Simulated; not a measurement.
# B on Pd(111): change of the work function

Wanted: Δφ(θ) for B/Pd(111), starting from the fcc site.

Method: plane-wave DFT, PBE, built-in PAW.

## (1) Set-up

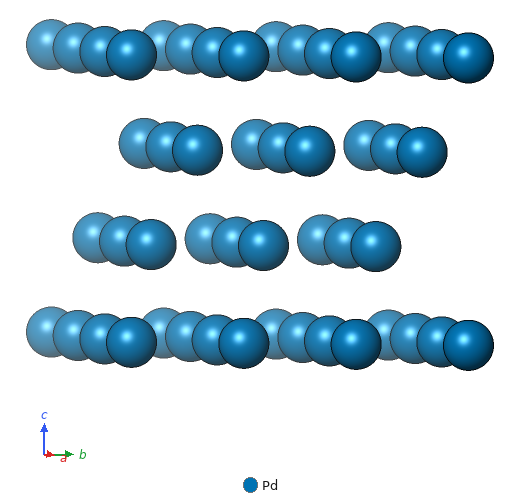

Start, viewed from the side, with the c axis up; palladium blue. 3×3×1 cells are drawn. Some periodic images of atoms are drawn too.

The cell holds 4 atoms: 4 Pd. Cell: a = 2.751 Å, b = 2.751 Å, c = 24.738 Å, α = 90.0°, β = 90.0°, γ = 60.0°. Vacuum lies along c.

## (2) The clean slab

The bare slab comes first, as the zero from which every change is counted. The two lowest layers are held at bulk places and the upper ones relax. The dipole correction removes the false field that a one-sided slab makes across the periodic vacuum, so each face gets a flat vacuum level of its own.

input.yaml

```yaml
crystal:
  lattice:
    - [2.7506453788, 0.0, 0.0]
    - [1.3753226894, 2.3821287749, 0.0]
    - [0.0, 0.0, 24.7376776414]
  atoms:
    - { symbol: Pd, position: [0.0, 0.0, 0.3638174986] }
    - { symbol: Pd, position: [0.3333333333, 0.3333333333, 0.4546058329] }
    - { symbol: Pd, position: [0.6666666667, 0.6666666667, 0.5453941671] }
    - { symbol: Pd, position: [0.0, 0.0, 0.6361825014] }
kpoints:
  mp_grid: { grid: [12, 12, 1] }
hamiltonian:
  xc: pbe
scf:
  occupations: { method: fermi_dirac, width: 0.1 }
  convergence: { dr2_threshold: 1.0e-08 }
efield:
  axis: 3
  dipole_correction: true
  ramp_position: 0.97
  ramp_width: 0.06
relax:
  f_tol: 0.02
  max_steps: 60
  constraints: [{ sites: [0, 1] }]
output:
  write_potential: true
  write_density: true
  volumetric_format: npy
```

Command:

```console
$ dft run input.yaml --threads 4 --pin off --max-ram 16384MiB --backend cpu --events-out ev --progress --plain --runs-dir out
```

Numbers of over 12 decimals in the logs are rounded to 6 here.

The program printed:

```text
Engine: dft, aarch64-unknown-linux-gnu
Pseudopotentials: kind: paw
Pseudopotential: Pd, paw, valence charge 18, recommended cutoff 420 eV (normal), Pd.paw
Functional definition: PBE
  parameter kappa = 0.804
  parameter beta = 0.066725
  exchange = pbe_x(kappa = kappa, mu = beta*pi^2/3)
  correlation = pbe_c(beta = beta)
Crystal: 4 atoms, lattice volume = 162.091 Å³
Basis set: ecut = 420 eV, 3173 PW (Γ), exchange–correlation on 40×40×360 points (8 copies of the dense FFT grid, shifted against one another)
Bands: 44, of which v1, the nominal top of the filled ones, is band 36 counted from 1 (35 counted from 0)
Symmetry: 6 space group operations
k-points: 19 of 144 (time reversal used)
Non-local potential: Pd, projectors of the file, l = 0: 2, l = 1: 2, l = 2: 2, l = 3: 1
PAW form: soft (Blöchl's): semilocal exchange-correlation on the pseudo side does not see the compensation charge
PAW one-centre angular grid: Pd, 590 points (default); XC on 64 Gauss nodes
Initial density: superposition of atomic densities (neutral atoms: chi_scale 0, normalization atom), corrected by the library's trained network
Initial wavefunctions: pseudopotential atomic-orbital guess
Functional: x = pbe(κ = 0.804, μ = 0.219515), c = pbe(β = 0.066725)
SCF iter   1: F=—  HF=-27890.455168 eV  |F-HF|=—  |Δ(HF+E_count)|=         —  Δρ=1.07e-2  dr2=1.28e0  ethr=1.77e-3  p=0.000 e·Å  D=6.33e-14 V/Å  ΔV_dip=-0.00 eV  dr2_dipole=3.98e-8  V_vac-E_F(+/−)=4.91/4.91 eV  ⟨swp⟩=8.8  Hψ=3801  notcnv=0  defer=5
efield: sawtooth ramp at fractional position 0.9700 (set: `efield.ramp_position`, or a place that a band, a saddle search or an elastic batch's reference lends), width 0.0600; the density the first Hamiltonian is built on has a dipole p = 0.000 e·Å; the dipole correction subtracts the counter field D = 6.33e-14 V/Å, which shifts the + side's vacuum level by -0.00 eV against the − side's; the planar-averaged density in the ramp window peaks in size at 1.0e-5 e/Å³
preconditioner: auto → LDOS  [metal: Δε(μ)=0.013 eV  Ē_g=7.392 eV  σ=0.100 eV  W_gap=0.03  n_scr=18 (ndim 8)  ℏωp=18.4 eV  f_vac=0.591  D(μ)=8.60/eV (n_scr^D=102)  β→1.0]
SCF iter   2: F=—  HF=-27890.433596 eV  |F-HF|=—  |Δ(HF+E_count)|=   2.16e-2  Δρ=7.31e-3  dr2=1.75e-1  ethr=1.77e-3  p=0.000 e·Å  D=1.46e-6 V/Å  ΔV_dip=-0.00 eV  dr2_dipole=8.34e-8  V_vac-E_F(+/−)=5.24/5.24 eV  ⟨swp⟩=2.3  Hψ=1056  notcnv=0  defer=19
SCF iter   3: F=—  HF=-27890.425873 eV  |F-HF|=—  |Δ(HF+E_count)|=   7.72e-3  Δρ=2.98e-3  dr2=1.13e-1  ethr=2.44e-4  p=-0.000 e·Å  D=-3.12e-6 V/Å  ΔV_dip=0.00 eV  dr2_dipole=6.87e-8  V_vac-E_F(+/−)=5.17/5.17 eV  ⟨swp⟩=2.2  Hψ=1106  notcnv=0  defer=23
SCF iter   4: F=—  HF=-27890.422750 eV  |F-HF|=—  |Δ(HF+E_count)|=   3.12e-3  Δρ=6.69e-4  dr2=1.33e-3  ethr=1.57e-4  p=-0.000 e·Å  D=-9.11e-6 V/Å  ΔV_dip=0.00 eV  dr2_dipole=1.17e-8  V_vac-E_F(+/−)=5.25/5.25 eV  ⟨swp⟩=1.6  Hψ=832  notcnv=0  defer=23
SCF iter   5: F=—  HF=-27890.423193 eV  |F-HF|=—  |Δ(HF+E_count)|=   4.43e-4  Δρ=1.74e-4  dr2=5.12e-5  ethr=1.85e-6  p=-0.000 e·Å  D=-1.21e-6 V/Å  ΔV_dip=0.00 eV  dr2_dipole=2.43e-10  V_vac-E_F(+/−)=5.25/5.25 eV  ⟨swp⟩=2.1  Hψ=1258  notcnv=0  defer=23
SCF iter   6: F=—  HF=-27890.423233 eV  |F-HF|=—  |Δ(HF+E_count)|=   3.95e-5  Δρ=4.92e-5  dr2=8.06e-6  ethr=7.11e-8  p=-0.000 e·Å  D=-9.74e-7 V/Å  ΔV_dip=0.00 eV  dr2_dipole=6.60e-11  V_vac-E_F(+/−)=5.24/5.24 eV  ⟨swp⟩=2.5  Hψ=1397  notcnv=0  defer=23
SCF iter   7: F=—  HF=-27890.423234 eV  |F-HF|=—  |Δ(HF+E_count)|=   1.15e-6  Δρ=1.81e-5  dr2=4.03e-7  ethr=1.12e-8  p=-0.000 e·Å  D=-6.48e-7 V/Å  ΔV_dip=0.00 eV  dr2_dipole=1.00e-11  V_vac-E_F(+/−)=5.24/5.24 eV  ⟨swp⟩=3.2  Hψ=1510  notcnv=0  defer=20
SCF iter   8: F=—  HF=-27890.423235 eV  |F-HF|=—  |Δ(HF+E_count)|=   1.67e-6  Δρ=6.07e-6  dr2=5.44e-8  ethr=5.59e-10  p=-0.000 e·Å  D=-2.98e-7 V/Å  ΔV_dip=0.00 eV  dr2_dipole=2.98e-13  V_vac-E_F(+/−)=5.24/5.24 eV  ⟨swp⟩=2.6  Hψ=1458  notcnv=0  defer=20
SCF iter   9: F=-27890.423236 eV  HF=-27890.423236 eV  |F-HF|=1.10e-8  |Δ(HF+E_count)|=   2.61e-7  Δρ=1.39e-6  dr2=5.24e-9  ethr=1.39e-11  p=-0.000 e·Å  D=-1.17e-7 V/Å  ΔV_dip=0.00 eV  dr2_dipole=1.01e-13  V_vac-E_F(+/−)=5.24/5.24 eV  ⟨swp⟩=9.9  Hψ=5869  notcnv=0
SCF 1 converged in 9 iterations: F = -27890.423236 eV  dr2 = 5.24e-9
  greatest PAW one-centre occupation: 0.999 electrons in one spin orbital (limit 2), on the Pd atom at site 3 (counted from 0), in its partial waves of l = 0
relax step   1: F+E_penalty+E_count = -27890.42323570 eV  Δ(F+E_penalty+E_count) = +0.000e0 eV  max|allowed force component| = 3.166e-1 eV/Å  Δτ_max = 0.0000 Å  (9 SCF iters, accepted)
Initial density: handed on by an earlier stage of this run
Initial wavefunctions: those handed on with the density
iter 1 solved again at ethr=2.12e-4 eV; its pass at ethr=3.10e-3 eV (dr2=1.53e-1 eV) is discarded
SCF iter   1: F=—  HF=-27890.473008 eV  |F-HF|=—  |Δ(HF+E_count)|=         —  Δρ=1.03e-2  dr2=1.69e-1  ethr=2.12e-4  p=-0.000 e·Å  D=-1.13e-6 V/Å  ΔV_dip=0.00 eV  dr2_dipole=2.24e-3  V_vac-E_F(+/−)=5.27/5.27 eV  ⟨swp⟩=1.9  Hψ=3276  notcnv=0  defer=23
efield: sawtooth ramp at fractional position 0.9700 (set: `efield.ramp_position`, or a place that a band, a saddle search or an elastic batch's reference lends), width 0.0600; the density the first Hamiltonian is built on has a dipole p = -0.000 e·Å; the dipole correction subtracts the counter field D = -1.13e-6 V/Å, which shifts the + side's vacuum level by +0.00 eV against the − side's; the planar-averaged density in the ramp window peaks in size at 5.9e-6 e/Å³
preconditioner: auto → LDOS  [metal: Δε(μ)=0.027 eV  Ē_g=7.480 eV  σ=0.100 eV  W_gap=0.07  n_scr=18 (ndim 8)  ℏωp=18.4 eV  f_vac=0.586  D(μ)=8.63/eV (n_scr^D=102)  β→1.0]
SCF iter   2: F=—  HF=-27890.485252 eV  |F-HF|=—  |Δ(HF+E_count)|=   1.22e-2  Δρ=8.04e-3  dr2=2.31e-1  ethr=2.12e-4  p=0.009 e·Å  D=1.02e-2 V/Å  ΔV_dip=-0.25 eV  dr2_dipole=2.06e-2  V_vac-E_F(+/−)=5.00/5.25 eV  ⟨swp⟩=3.1  Hψ=1628  notcnv=0  defer=23
SCF iter   3: F=—  HF=-27890.436922 eV  |F-HF|=—  |Δ(HF+E_count)|=   4.83e-2  Δρ=1.43e-3  dr2=7.38e-3  ethr=2.12e-4  p=-0.000 e·Å  D=-2.15e-5 V/Å  ΔV_dip=0.00 eV  dr2_dipole=1.42e-3  V_vac-E_F(+/−)=5.26/5.25 eV  ⟨swp⟩=2.2  Hψ=1432  notcnv=0  defer=23
SCF iter   4: F=—  HF=-27890.436362 eV  |F-HF|=—  |Δ(HF+E_count)|=   5.60e-4  Δρ=7.26e-4  dr2=1.35e-3  ethr=1.03e-5  p=-0.000 e·Å  D=-2.56e-4 V/Å  ΔV_dip=0.01 eV  dr2_dipole=1.69e-4  V_vac-E_F(+/−)=5.26/5.25 eV  ⟨swp⟩=2.6  Hψ=1517  notcnv=0  defer=23
[...]
SCF iter   9: F=—  HF=-27890.436094 eV  |F-HF|=—  |Δ(HF+E_count)|=   1.66e-6  Δρ=6.83e-6  dr2=2.04e-7  ethr=3.69e-9  p=-0.001 e·Å  D=-1.18e-3 V/Å  ΔV_dip=0.03 eV  dr2_dipole=1.91e-9  V_vac-E_F(+/−)=5.28/5.25 eV  ⟨swp⟩=1.6  Hψ=936  notcnv=0  defer=23
SCF iter  10: F=—  HF=-27890.436094 eV  |F-HF|=—  |Δ(HF+E_count)|=   1.41e-7  Δρ=2.36e-6  dr2=2.45e-8  ethr=2.83e-10  p=-0.001 e·Å  D=-1.18e-3 V/Å  ΔV_dip=0.03 eV  dr2_dipole=5.00e-10  V_vac-E_F(+/−)=5.28/5.25 eV  ⟨swp⟩=1.9  Hψ=1008  notcnv=0  defer=23
SCF iter  11: F=-27890.436094 eV  HF=-27890.436094 eV  |F-HF|=3.60e-9  |Δ(HF+E_count)|=   2.10e-8  Δρ=9.21e-7  dr2=4.42e-9  ethr=1.39e-11  p=-0.001 e·Å  D=-1.17e-3 V/Å  ΔV_dip=0.03 eV  dr2_dipole=6.45e-12  V_vac-E_F(+/−)=5.28/5.25 eV  ⟨swp⟩=9.1  Hψ=5455  notcnv=0
SCF 2 converged in 11 iterations: F = -27890.436094 eV  dr2 = 4.42e-9
  greatest PAW one-centre occupation: 0.999 electrons in one spin orbital (limit 2), on the Pd atom at site 0 (counted from 0), in its partial waves of l = 0
relax step   2: F+E_penalty+E_count = -27890.43609399 eV  Δ(F+E_penalty+E_count) = -1.286e-2 eV  max|allowed force component| = 1.195e-1 eV/Å  Δτ_max = 0.1491 Å  (11 SCF iters, accepted)
SCF iter   1: F=—  HF=-27890.441862 eV  |F-HF|=—  |Δ(HF+E_count)|=         —  Δρ=3.46e-3  dr2=5.32e-2  ethr=1.86e-4  p=-0.001 e·Å  D=-1.17e-3 V/Å  ΔV_dip=0.03 eV  dr2_dipole=1.25e-2  V_vac-E_F(+/−)=5.27/5.24 eV  ⟨swp⟩=3.7  Hψ=1882  notcnv=0  defer=23
efield: sawtooth ramp at fractional position 0.9700 (set: `efield.ramp_position`, or a place that a band, a saddle search or an elastic batch's reference lends), width 0.0600; the density the first Hamiltonian is built on has a dipole p = -0.001 e·Å; the dipole correction subtracts the counter field D = -1.17e-3 V/Å, which shifts the + side's vacuum level by +0.03 eV against the − side's; the planar-averaged density in the ramp window peaks in size at 4.1e-6 e/Å³
preconditioner: auto → LDOS  [metal: Δε(μ)=0.005 eV  Ē_g=7.445 eV  σ=0.100 eV  W_gap=0.01  n_scr=18 (ndim 8)  ℏωp=18.4 eV  f_vac=0.586  D(μ)=8.75/eV (n_scr^D=102)  β→1.0]
SCF iter   2: F=—  HF=-27890.442574 eV  |F-HF|=—  |Δ(HF+E_count)|=   7.12e-4  Δρ=2.46e-3  dr2=2.49e-2  ethr=7.39e-5  p=-0.004 e·Å  D=-4.16e-3 V/Å  ΔV_dip=0.10 eV  dr2_dipole=3.71e-3  V_vac-E_F(+/−)=5.35/5.25 eV  ⟨swp⟩=2.0  Hψ=1476  notcnv=0  defer=23
SCF iter   3: F=—  HF=-27890.438246 eV  |F-HF|=—  |Δ(HF+E_count)|=   4.33e-3  Δρ=5.40e-4  dr2=2.62e-3  ethr=3.45e-5  p=-0.001 e·Å  D=-7.90e-4 V/Å  ΔV_dip=0.02 eV  dr2_dipole=6.99e-4  V_vac-E_F(+/−)=5.27/5.25 eV  ⟨swp⟩=2.0  Hψ=1237  notcnv=0  defer=23
SCF iter   4: F=—  HF=-27890.438154 eV  |F-HF|=—  |Δ(HF+E_count)|=   9.19e-5  Δρ=2.67e-4  dr2=2.39e-4  ethr=3.64e-6  p=-0.001 e·Å  D=-8.37e-4 V/Å  ΔV_dip=0.02 eV  dr2_dipole=2.30e-5  V_vac-E_F(+/−)=5.27/5.25 eV  ⟨swp⟩=2.1  Hψ=1201  notcnv=0  defer=23
SCF iter   5: F=—  HF=-27890.438115 eV  |F-HF|=—  |Δ(HF+E_count)|=   3.93e-5  Δρ=6.91e-5  dr2=2.80e-5  ethr=3.32e-7  p=-0.001 e·Å  D=-7.61e-4 V/Å  ΔV_dip=0.02 eV  dr2_dipole=4.25e-6  V_vac-E_F(+/−)=5.27/5.25 eV  ⟨swp⟩=2.0  Hψ=1164  notcnv=0  defer=23
SCF iter   6: F=—  HF=-27890.438114 eV  |F-HF|=—  |Δ(HF+E_count)|=   9.50e-7  Δρ=3.89e-5  dr2=5.54e-6  ethr=3.89e-8  p=-0.001 e·Å  D=-7.43e-4 V/Å  ΔV_dip=0.02 eV  dr2_dipole=8.65e-8  V_vac-E_F(+/−)=5.27/5.25 eV  ⟨swp⟩=2.1  Hψ=1071  notcnv=0  defer=23
SCF iter   7: F=—  HF=-27890.438111 eV  |F-HF|=—  |Δ(HF+E_count)|=   3.36e-6  Δρ=2.05e-5  dr2=2.14e-6  ethr=7.70e-9  p=-0.001 e·Å  D=-7.64e-4 V/Å  ΔV_dip=0.02 eV  dr2_dipole=1.72e-12  V_vac-E_F(+/−)=5.27/5.25 eV  ⟨swp⟩=1.5  Hψ=905  notcnv=0  defer=23
SCF iter   8: F=—  HF=-27890.438111 eV  |F-HF|=—  |Δ(HF+E_count)|=   1.22e-7  Δρ=8.82e-6  dr2=3.83e-7  ethr=2.97e-9  p=-0.001 e·Å  D=-7.82e-4 V/Å  ΔV_dip=0.02 eV  dr2_dipole=8.94e-11  V_vac-E_F(+/−)=5.27/5.25 eV  ⟨swp⟩=1.6  Hψ=876  notcnv=0  defer=23
SCF iter   9: F=—  HF=-27890.438111 eV  |F-HF|=—  |Δ(HF+E_count)|=   1.20e-7  Δρ=2.88e-6  dr2=3.25e-8  ethr=5.32e-10  p=-0.001 e·Å  D=-7.82e-4 V/Å  ΔV_dip=0.02 eV  dr2_dipole=1.32e-10  V_vac-E_F(+/−)=5.27/5.25 eV  ⟨swp⟩=1.4  Hψ=891  notcnv=0  defer=23
SCF iter  10: F=-27890.438111 eV  HF=-27890.438111 eV  |F-HF|=9.09e-9  |Δ(HF+E_count)|=   6.31e-8  Δρ=1.12e-6  dr2=4.80e-9  ethr=1.39e-11  p=-0.001 e·Å  D=-7.77e-4 V/Å  ΔV_dip=0.02 eV  dr2_dipole=2.32e-11  V_vac-E_F(+/−)=5.27/5.25 eV  ⟨swp⟩=9.2  Hψ=5451  notcnv=0
SCF 3 converged in 10 iterations: F = -27890.438111 eV  dr2 = 4.80e-9
relax step   3: F+E_penalty+E_count = -27890.43811104 eV  Δ(F+E_penalty+E_count) = -2.017e-3 eV  max|allowed force component| = 1.002e-2 eV/Å  Δτ_max = 0.0431 Å  (10 SCF iters, accepted)
NSCF: frozen V_eff on 19 k-points
the band table was solved once a step of the walk had ended and its energy, with any forces and stress, was formed, with the checks that follow a solve (4651 applications of the Hamiltonian). They found nothing against the state; the energy, forces and stress were not computed again (output.eigenvalues in the input reference)
WARN: The input density's exchange-correlation potential varies sharply where the density is thin. Do not read a vacuum level from v_tot or v_xc, or from such a field of the output density. On a cell that repeats whose density bears no net charge and no dipole along the vacuum's axis use v_es (v_loc + v_h of the components); under efield.dipole_correction with no amplitude use v_es + v_field, which holds any external [...]
SCF converged after 10 iterations
Free energy (F): -27890.438111 eV
Harris-Foulkes:  -27890.438111 eV  (|F-HF|=9.09e-9)
Internal energy: -27890.160758 eV  (E = F + TS)
E sigma→0 (E₀):  -27890.299434 eV
Entropy (-TS):   -0.277353 eV (-69.338 meV/atom)
Fermi energy:    3.865219 eV
Dipole field:    D = -0.000784 V/Å  (p = -0.000703 e·Å, saw-weighted, corrected)
Work function:   Φ+ = 5.2682 eV   Φ− = 5.2488 eV
Levels:          The Fermi level and band energies are counted from a zero that moves with the ramp; work functions are not
--- Per-component energies (eV) ---
  E_band       = -1676.700701
  E_kinetic    = 2053.458324
  E_local      = -127765.328557  (includes V_loc(G=0)·N_el)
  E_nonlocal   = 869.748791
  E_hartree    = 62664.014762
  E_xc         = -672.789627
  E_vxc        = -843.766960  (∫ρ·V_xc dr)
  E_paw        = -15001.631602  (= ΣΔE_a)
  E_vpaw       = -1318.850886  (= ΣTr[D̂ρ^β])
  E_aug_tail   = 0.000881  (compensation charges beyond the density's cutoff)
  E_efield     = 0.000000  (sawtooth field / dipole correction)
  E_vefield    = 0.002175  (∫n·V_field dr)
  E_ewald      = 49962.366270
  E_smearing   = -0.277353  (= −TS)
  E_closure    = -0.000000  (closes the sum)
  Σ components = -27890.438111   (vs F -27890.438111, Δ=0.00e0)
--- Forces (eV/Å), atoms counted from 1 ---
  atom   1  Pd     0.00000000    -0.00000000    -0.31322260
  atom   2  Pd    -0.00000000    -0.00000000     0.30972277
  atom   3  Pd     0.00000000     0.00000000    -0.00649868
  atom   4  Pd     0.00000000     0.00000000     0.01001665
  max |Σ_I F_I| component: 1.81e-5 eV/Å
--- Band table (eV; the first three rows and the last of 19) ---
  k-point 0: bands = [... 32 lower, 2.6989, 2.9476, 2.9476, 3.4679, 3.4679, 3.7710, 3.7710, 4.2819, ... 4 higher]
  k-point 1: bands = [... 32 lower, 2.6192, 2.9508, 2.9602, 3.1225, 3.4642, 3.5262, 3.7785, 4.8762, ... 4 higher]
  k-point 2: bands = [... 32 lower, 2.5130, 2.5291, 2.9094, 2.9320, 3.4494, 3.7948, 4.0102, 5.8227, ... 4 higher]
  k-point 18: bands = [... 32 lower, 3.3435, 3.5770, 3.6104, 3.6222, 10.1875, 10.3728, 10.3815, 11.0947, ... 4 higher]
--- Relaxed structure (3 steps of the walk, 3 accepted, 0 SCFs on fresh bases) ---
  F+E_penalty+E_count = -27890.43811104 eV   max|allowed force component| = 1.002e-2 eV/Å
  atoms:
    - { symbol: Pd, position: [0.0, 0.0, 0.3638174986] }
    - { symbol: Pd, position: [0.333333, 0.333333, 0.454606] }
    - { symbol: Pd, position: [0.666667, 0.666667, 0.547339] }
    - { symbol: Pd, position: [0, 0, 0.640465] }
```

Run time: 10 s. Hardware: 4 threads of Arm Neoverse V1, shared host; peak memory 0.49 GiB.

Step by step:

| step | energy less that of the first step (eV) | largest force component (eV/Å) |
| --- | --- | --- |
| 1 | 0.0000 | 0.3166 |
| 2 | -0.0129 | 0.1195 |
| 3 | -0.0149 | 0.0100 |

The run keeps the 6 symmetry operations that it works with, so distortions that break them were not tested.

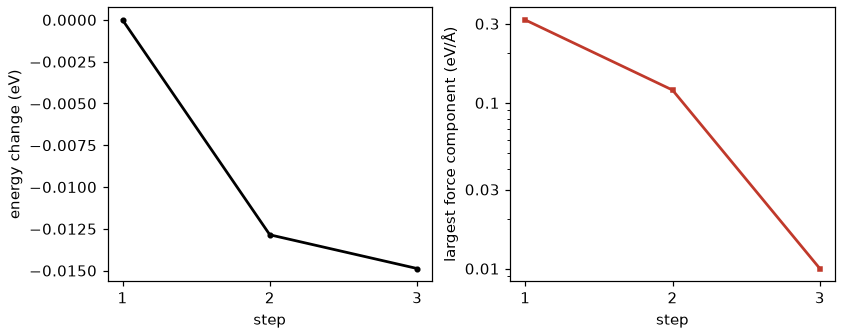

Energy and largest force along the relaxation.

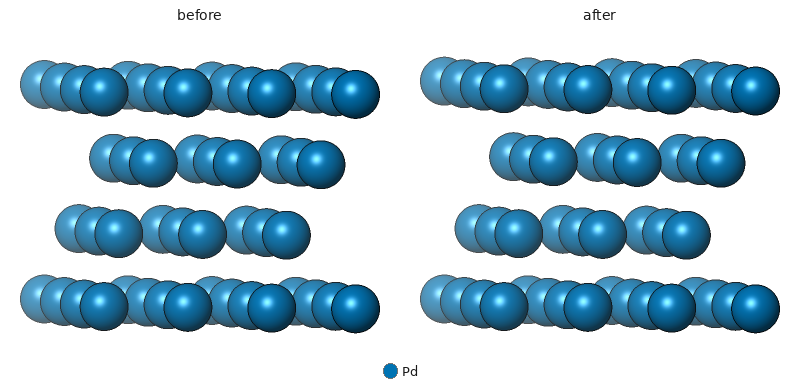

Before and after, at one scale.

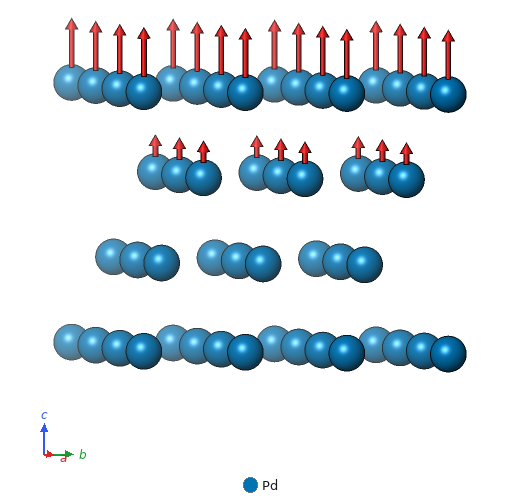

Displacements in the relaxation, exaggerated; the longest in the cell stands for 0.11 Å. 3×3×1 cells are drawn. Some periodic images of atoms are drawn too.

The atoms that moved most (Å):

| atom | dx | dy | dz | length |
| --- | --- | --- | --- | --- |
| Pd4 | 0.000 | 0.000 | 0.106 | 0.106 |
| Pd3 | 0.000 | 0.000 | 0.048 | 0.048 |

Final coordinates:

```xyz
4
Lattice="2.7506 0.0000 0.0000 1.3753 2.3821 0.0000 0.0000 0.0000 24.7377" Properties=species:S:1:pos:R:3
Pd    0.0000    0.0000    9.0000
Pd    1.3753    0.7940   11.2459
Pd    2.7506    1.5881   13.5399
Pd    0.0000    0.0000   15.8436
```

Numbers from this step:

| Quantity | Value |
| --- | --- |
| energy at zero smearing | -27890.2994 eV |
| work function, upper face | 5.268 eV |
| dipole along the normal | -7.03e-4 e·Å |

Running mean over 2.246 Å of the planar mean; the ramp of the sawtooth is left out. Electron's electrostatic potential energy less the Fermi level against z:

| z (Å) | electron's electrostatic potential energy less the Fermi level (eV) |
| --- | --- |
| 4 | 5.25 |
| 5 | 5.25 |
| 6 | 5.19 |
| 7 | 4.40 |
| 8 | -3.11 |
| 9 | -8.25 |
| 10 | -8.48 |
| 11 | -8.56 |
| 12 | -8.24 |
| 13 | -8.35 |
| 14 | -8.28 |
| 15 | -7.94 |
| 16 | -8.01 |
| 17 | -1.45 |
| 18 | 4.73 |
| 19 | 5.23 |
| 20 | 5.27 |
| 21 | 5.27 |

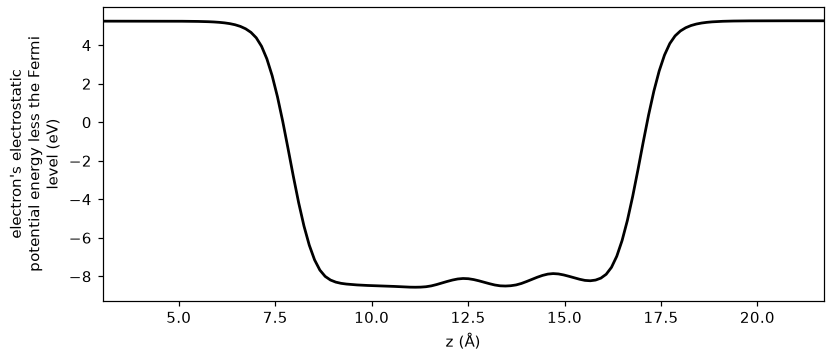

Electron's electrostatic potential energy less the Fermi level against z.

The relaxation took 3 steps and lowered the energy by 0.015 eV; the largest force on the free atoms ends at 0.010 eV/Å.

The work function of the upper face is 5.27 eV.

[end of part 1 of 4]

[Logs are printed without paths, hosts, clocks, repeated set-up lines and the standing remarks that a program may print on its own settings, such as how far it seeks lower states.]

[Hosts, paths, dates, database ids (printed as entryN), source tags and the programs' standing remarks are cut or masked in the printed files.]

[Maps of the electrostatic potential energy from the program leave out the sawtooth potential of an applied field or a dipole correction, so their vacuum need not be flat; planar profiles and work functions include it.]
